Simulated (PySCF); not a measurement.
# C₅H₉FSe: runs on many settings

Which settings matter for C₅H₉FSe (`C=CCC[Se]CF`), and how do bad ones show?

Computed with PySCF 2.14.0, with density-fitted response routines of our own, on a single molecule, in the gas phase or a continuum. Atoms count from 0, in the outputs and in this text.

## Step 1: Starting geometry

16 atoms, charge 0, multiplicity 1; geometry from: GFN2-xTB.

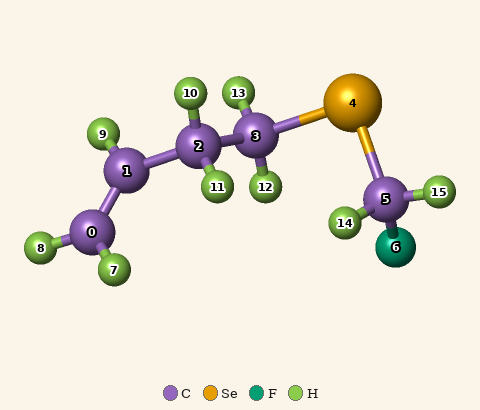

The starting geometry (carbon purple, selenium amber, fluorine teal, hydrogen green), atoms numbered; sticks join atoms by distance.

## Step 2: Nuclear shieldings: PBE0/pcSseg-1

Job settings and geometry (Å):

```
{"job": {"kind": "nmr", "xc": "PBE0", "basis": "pcSseg-1", "pop": true, "scf": {"guess": "huckel", "conv": 1e-11}}, "charge": 0, "multiplicity": 1}
C     -2.303975     1.096013     1.060371
C     -1.943587    -0.004459     0.428209
C     -0.786223    -0.096120    -0.516096
C      0.201476    -1.150868    -0.034589
Se     1.767378    -1.343652    -1.222969
C      2.737990     0.247174    -0.606715
F      3.116405     0.104985     0.689325
H     -1.776945     2.026838     0.926799
H     -3.145092     1.119394     1.731632
H     -2.487962    -0.927533     0.579456
H     -1.147093    -0.376083    -1.510423
H     -0.298473     0.877915    -0.592200
H      0.593054    -0.915497     0.956452
H     -0.263220    -2.138124    -0.006986
H      2.093298     1.128572    -0.673226
H      3.635369     0.360389    -1.220452
```

With the program's defaults for keys left out, this is: GIAO PBE0/pcSseg-1 NMR shielding, non-relativistic, gas phase.

Started as:

```
OMP_NUM_THREADS=1 python probes_run.py task.json out
```

This one command runs all jobs of the session in turn.

The program printed:

```text
final grid: 129072 points
cycle   1  E = -2690.1645399862  dE =  2.972e+00  |g| = 4.741e+00  |ddm| = 5.596e+00
cycle   2  E = -2645.9079690378  dE =  4.426e+01  |g| = 9.462e+00  |ddm| = 1.921e+01
cycle   3  E = -2684.6356550767  dE = -3.873e+01  |g| = 4.204e+00  |ddm| = 2.602e+01
cycle   4  E = -2675.7186444176  dE =  8.917e+00  |g| = 5.756e+00  |ddm| = 2.156e+01
cycle   5  E = -2695.6853710033  dE = -1.997e+01  |g| = 1.498e+00  |ddm| = 1.042e+01
cycle   6  E = -2695.8651532910  dE = -1.798e-01  |g| = 1.223e+00  |ddm| = 2.072e+00
cycle   7  E = -2696.3532774003  dE = -4.881e-01  |g| = 3.230e-01  |ddm| = 2.046e+00
cycle   8  E = -2696.3902138983  dE = -3.694e-02  |g| = 1.545e-01  |ddm| = 5.932e-01
cycle   9  E = -2696.3953023744  dE = -5.088e-03  |g| = 9.172e-02  |ddm| = 1.620e-01
cycle  10  E = -2696.3976688994  dE = -2.367e-03  |g| = 3.831e-02  |ddm| = 1.237e-01
cycle  11  E = -2696.3980747966  dE = -4.059e-04  |g| = 1.635e-02  |ddm| = 5.852e-02
cycle  12  E = -2696.3981518833  dE = -7.709e-05  |g| = 4.510e-03  |ddm| = 2.515e-02
cycle  13  E = -2696.3981562338  dE = -4.350e-06  |g| = 1.683e-03  |ddm| = 4.474e-03
cycle  14  E = -2696.3981569206  dE = -6.868e-07  |g| = 2.633e-04  |ddm| = 1.655e-03
cycle  15  E = -2696.3981569353  dE = -1.469e-08  |g| = 1.211e-04  |ddm| = 3.671e-04
cycle  16  E = -2696.3981569388  dE = -3.500e-09  |g| = 2.505e-05  |ddm| = 1.310e-04
cycle  17  E = -2696.3981569389  dE = -1.028e-10  |g| = 7.957e-06  |ddm| = 2.881e-05
cycle  18  E = -2696.3981569389  dE = -1.819e-11  |g| = 2.932e-06  |ddm| = 9.630e-06
cycle  19  E = -2696.3981569389  dE = -2.728e-12  |g| = 7.382e-07  |ddm| = 2.967e-06
converged SCF energy = -2696.3981569389

GIAO shielding tensors (ppm)
atom      isotropic    diamagn.    paramagn.     s11        s22        s33       span
  0 C       64.805     253.492    -188.687    -46.611     83.336    157.690    204.301
  1 C       40.910     256.213    -215.303    -81.140     49.361    154.508    235.648
  2 C      145.025     247.616    -102.591    120.340    142.174    172.559     52.220
  3 C      155.035     248.515     -93.479    136.319    152.114    176.672     40.352
  4 Se    1430.641    2997.668   -1567.027   1038.354   1433.795   1819.775    781.421
  5 C       96.044     241.697    -145.654     41.319     91.346    155.466    114.146
  6 F      400.885     474.251     -73.366    337.942    400.039    464.672    126.730
  7 H       26.221      31.671      -5.449     22.763     25.453     30.447      7.684
  8 H       26.397      27.949      -1.553     23.562     25.252     30.376      6.815
  9 H       25.631      30.525      -4.894     22.908     24.835     29.152      6.244
 10 H       29.098      30.635      -1.538     24.483     29.375     33.435      8.952
 11 H       29.316      32.979      -3.663     24.696     30.044     33.206      8.510
 12 H       28.826      31.493      -2.667     22.702     29.534     34.243     11.541
 13 H       29.360      30.935      -1.575     22.862     28.847     36.372     13.510
 14 H       25.458      29.414      -3.956     19.343     26.597     30.434     11.091
 15 H       25.815      27.101      -1.286     19.877     25.974     31.594     11.717
```

It took 1.8 min on 1 thread, shared host.

Shifts follow as δ = σ(reference) − σ, with reference shieldings (ppm) from runs at the same level and on the same kind of geometry: 1H TMS 31.72, 13C TMS 186.9, 19F CFCl3 170.9, 77Se Me2Se 1758. The references are single molecules in the gas phase, so shifts against H2O, NH3, PH3, H3PO4 or CFCl3 are not on the usual liquid scales and can be off by tens of ppm. Atoms listed in one row are averaged.

```csv
atoms,environment,σ (ppm),δ (ppm)
C1,alkene CH,40.9,146.0
C0,terminal =CH2 carbon,64.8,122.1
C5,sp3 CH2 bonded to F and Se,96.0,90.9
C2,allylic sp3 CH2,145.0,41.9
C3,sp3 CH2 bonded to Se,155.0,31.9
H9,hydrogen on an alkene CH,25.63,6.09
"H14, H15",hydrogen on an sp3 CH2 bonded to F and Se,25.64,6.08
H7,hydrogen on a terminal =CH2 carbon,26.22,5.50
H8,hydrogen on a terminal =CH2 carbon,26.40,5.32
"H12, H13",hydrogen on an sp3 CH2 bonded to Se,29.09,2.62
"H10, H11",hydrogen on an allylic sp3 CH2,29.21,2.51
Se4,selenium bonded to 2 C,1431,328
F6,fluorine on an sp3 carbon,400.9,-229.9
```

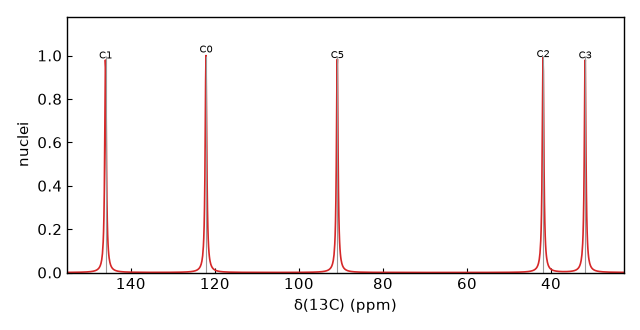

13C lines at the computed shifts, without couplings. Lines are broadened to a width of 0.46 ppm (Lorentzian).

The run also stored atomic charges by several schemes (e):

```csv
atoms,Mulliken,IAO,Hirshfeld,ESP fit
C0,-0.14,-0.32,-0.10,-0.56
C1,-0.24,-0.13,-0.04,-0.08
C2,-0.16,-0.26,-0.08,0.18
C3,-0.32,-0.36,-0.08,-0.23
Se4,-0.12,0.11,0.02,-0.14
C5,0.09,-0.08,0.00,-0.31
F6,-0.31,-0.31,-0.12,-0.12
```

IAO charges:

C0 -0.32; C1 -0.13; C2 -0.26; C3 -0.36; Se4 0.11; C5 -0.08; F6 -0.31; H7 0.14; H8 0.15; H9 0.14; H10 0.15; H11 0.13; H12 0.16; H13 0.16; H14 0.15; H15 0.16

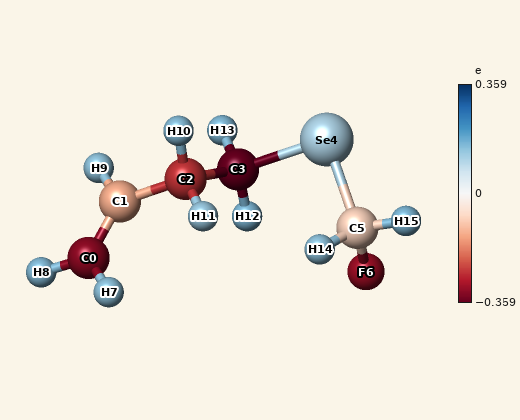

IAO charges, as colours on the atoms.

Mayer bond orders: C0–C1 1.99, C1–C2 1.03, C2–C3 0.98, C3–Se4 1.02, Se4–C5 1.04, C5–F6 0.89.

## Step 3: J couplings: SCAN/STO-3G

The job, as its differences from that of step 2:

```diff
@@ -1,2 +1,2 @@
-{"job": {"kind": "nmr", "xc": "PBE0", "basis": "pcSseg-1", "pop": true, "scf": {"guess": "huckel", "conv": 1e-11}}, "charge": 0, "multiplicity": 1}
+{"job": {"kind": "j", "xc": "SCAN", "basis": "STO-3G", "scf": {"conv": 1e-15, "max_cycle": 88}}, "charge": 0, "multiplicity": 1}
 C     -2.303975     1.096013     1.060371
```

Level: SCAN/STO-3G.

The program printed:

```text
NotImplementedError: meta-GGA kernel
```

Wall time 29 s (1 thread, shared host).

Diagnosis: This response code has no terms for the kinetic-energy density, so it refuses meta-GGA functionals here. The remedy is to take a GGA or a hybrid, or another code.

## Step 4: Shielding tensors: PBE0/pcSseg-1

The job, as its differences from that of step 3:

```diff
@@ -1,2 +1,2 @@
-{"job": {"kind": "j", "xc": "SCAN", "basis": "STO-3G", "scf": {"conv": 1e-15, "max_cycle": 88}}, "charge": 0, "multiplicity": 1}
+{"job": {"kind": "nmr", "xc": "PBE0", "basis": "pcSseg-1", "pop": false, "scf": {"level_shift": 0.1, "aux": "def2-qzvpp-jkfit"}}, "charge": 0, "multiplicity": 1}
 C     -2.303975     1.096013     1.060371
```

Method: GIAO PBE0/pcSseg-1 NMR shielding, non-relativistic, gas phase.

The program printed:

```text
final grid: 129072 points
cycle   1  E = -2696.3307879088  dE = -3.658e-01  |g| = 8.189e-01  |ddm| = 3.554e+00
cycle   2  E = -2696.3291914711  dE =  1.596e-03  |g| = 7.067e-01  |ddm| = 6.865e-01
cycle   3  E = -2696.3963067829  dE = -6.712e-02  |g| = 1.172e-01  |ddm| = 3.624e-01
cycle   4  E = -2696.3980158012  dE = -1.709e-03  |g| = 2.960e-02  |ddm| = 6.844e-02
cycle   5  E = -2696.3981776754  dE = -1.619e-04  |g| = 5.154e-03  |ddm| = 2.235e-02
cycle   6  E = -2696.3981836868  dE = -6.011e-06  |g| = 1.360e-03  |ddm| = 5.463e-03
cycle   7  E = -2696.3981841063  dE = -4.196e-07  |g| = 5.913e-04  |ddm| = 1.874e-03
cycle   8  E = -2696.3981842067  dE = -1.003e-07  |g| = 1.301e-04  |ddm| = 8.072e-04
cycle   9  E = -2696.3981842119  dE = -5.190e-09  |g| = 4.991e-05  |ddm| = 2.238e-04
cycle  10  E = -2696.3981842128  dE = -9.195e-10  |g| = 1.344e-05  |ddm| = 9.059e-05
level shift removed, Fock matrix diagonalised once more
converged SCF energy = -2696.3981842128

GIAO shielding tensors (ppm)
atom      isotropic    diamagn.    paramagn.     s11        s22        s33       span
  0 C       64.805     253.492    -188.687    -46.612     83.335    157.691    204.303
  1 C       40.909     256.212    -215.303    -81.140     49.361    154.507    235.647
  2 C      145.023     247.616    -102.593    120.338    142.173    172.558     52.220
  3 C      155.033     248.515     -93.481    136.317    152.112    176.670     40.353
  4 Se    1430.637    2997.668   -1567.031   1038.351   1433.795   1819.766    781.415
  5 C       96.044     241.697    -145.653     41.319     91.346    155.467    114.147
  6 F      400.885     474.251     -73.366    337.941    400.040    464.674    126.732
  7 H       26.221      31.671      -5.449     22.763     25.454     30.447      7.684
  8 H       26.397      27.949      -1.553     23.562     25.252     30.376      6.815
  9 H       25.631      30.525      -4.894     22.908     24.835     29.152      6.244
 10 H       29.098      30.635      -1.538     24.483     29.375     33.435      8.952
 11 H       29.316      32.978      -3.663     24.696     30.044     33.206      8.510
 12 H       28.826      31.493      -2.667     22.702     29.534     34.243     11.541
 13 H       29.360      30.935      -1.575     22.862     28.847     36.372     13.510
 14 H       25.458      29.414      -3.956     19.343     26.597     30.434     11.091
 15 H       25.815      27.101      -1.286     19.877     25.974     31.594     11.717
```

Run time: 71 s. Hardware: 1 thread, shared host.

In short: δ C1 146.0, C0 122.1, C5 90.9, C2 41.9, H9 6.09, H14 6.08 ppm (means over like atoms).

## Step 5: Excited states and response: PBE0/3-21G

The job, as its differences from that of step 4:

```diff
@@ -1,2 +1,2 @@
-{"job": {"kind": "nmr", "xc": "PBE0", "basis": "pcSseg-1", "pop": false, "scf": {"level_shift": 0.1, "aux": "def2-qzvpp-jkfit"}}, "charge": 0, "multiplicity": 1}
+{"job": {"kind": "uv", "xc": "PBE0", "basis": "3-21G", "nstates": 3, "ntriplets": 2, "tda": true}, "charge": 0, "multiplicity": 1}
 C     -2.303975     1.096013     1.060371
```

With the program's defaults for keys left out, this is: TDA PBE0/3-21G, vertical, gas phase, core orbitals frozen in the response.

The program printed:

```text
coarse grid: 60784 points
cycle   1  E = -2683.6459959260  dE = -1.762e+00  |g| = 5.162e-01  |ddm| = 3.831e+00
cycle   2  E = -2683.6275154282  dE =  1.848e-02  |g| = 6.494e-01  |ddm| = 1.125e+00
cycle   3  E = -2683.7040191368  dE = -7.650e-02  |g| = 5.608e-02  |ddm| = 5.399e-01
cycle   4  E = -2683.7047904349  dE = -7.713e-04  |g| = 1.599e-02  |ddm| = 8.419e-02
cycle   5  E = -2683.7048476741  dE = -5.724e-05  |g| = 4.609e-03  |ddm| = 2.027e-02
cycle   6  E = -2683.7048528643  dE = -5.190e-06  |g| = 6.595e-04  |ddm| = 5.392e-03
final grid: 129072 points
cycle   7  E = -2683.7048075451  dE = -1.299e-08  |g| = 9.702e-04  |ddm| = 2.555e-03
cycle   8  E = -2683.7048073186  dE =  2.264e-07  |g| = 1.325e-03  |ddm| = 2.856e-03
cycle   9  E = -2683.7048078039  dE = -4.853e-07  |g| = 1.131e-04  |ddm| = 1.663e-03
cycle  10  E = -2683.7048078073  dE = -3.341e-09  |g| = 1.385e-05  |ddm| = 1.172e-04
cycle  11  E = -2683.7048078073  dE = -4.275e-11  |g| = 4.237e-06  |ddm| = 1.918e-05
converged SCF energy = -2683.7048078073

Static polarisability (au): isotropic 68.749, principal 42.331 71.419 92.496

Singlet excitations
state   eV       nm        f      main configurations
  1   5.3067    233.6   0.00282   H->L 0.81, H->L+1 0.17
  2   6.2214    199.3   0.00652   H->L+1 0.82, H->L 0.16
  3   7.0601    175.6   0.00996   H->L+2 0.97

Triplet excitations (Tamm-Dancoff, eV): 4.5730 4.7429
```

Run time: 23 s. Hardware: 1 thread, shared host.

Frontier orbitals and where they lie:

```csv
orbital,eV,atoms
HOMO−3,-8.94,"F6 24 %, Se4 22 %, C3 18 %"
HOMO−2,-8.13,"Se4 43 %, F6 22 %, C5 12 %"
HOMO−1,-7.49,"C0 46 %, C1 36 %, Se4 7 %"
HOMO,-6.22,Se4 88 %
LUMO,0.40,"C0 30 %, C1 25 %, Se4 22 %"
LUMO+1,1.23,"Se4 37 %, C5 30 %, C1 13 %"
LUMO+2,2.04,"Se4 33 %, C3 29 %, C5 12 %"
```

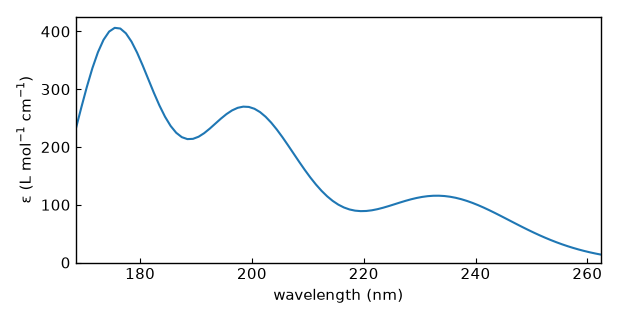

Absorption spectrum: each of the 3 states is a Gaussian band of 0.4 eV half-width at 1/e. Beyond the last state computed it falls off for lack of states.

Ground-state properties from the same run:

```csv
property,computed
dipole moment (D),1.53
polarisability (Å³),10.19
HOMO–LUMO gap (eV),6.62
−ε(HOMO) (eV),6.22
```

(Continued in part 2 of 2.)
